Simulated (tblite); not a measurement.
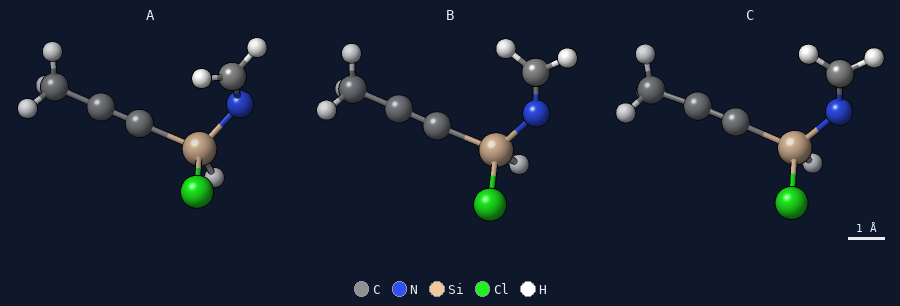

3 geometries from one relaxation of C4H6ClNSi, in shuffled order. Style: ball-and-stick. Shown at a tilt.

All numbers below come from GFN2-xTB geometry optimisation, gas phase (tblite 0.8.0). 

Put them in the order of the run, from the start to the converged end.

A, C, B. They are steps 0, 46, 111, at +0.309 eV, +0.050 eV relative to the last. After 111 geometry steps the energy has fallen by 0.309 eV. The largest move after the best rigid fit is that of an H atom, 1.14 Å. By element the largest moves are H 1.14 Å, N 0.64 Å, Cl 0.51 Å, C 0.16 Å, Si 0.12 Å. Among the contacts that change: C–N 1.294 → 1.246 Å, C–Si 1.882 → 1.847 Å, H–Si 1.480 → 1.457 Å, C–H 1.110 → 1.094 Å. Among the angles between lasting bonds that change: C–N–Si 116.2° → 135.3°, N–Si–C 110.2° → 117.0°, N–Si–Cl 110.6° → 104.1°. Among other motions, groups turn about N–Si by about 60°. The run took 1.3 s on 1 thread of Arm Neoverse N1, on a shared host.
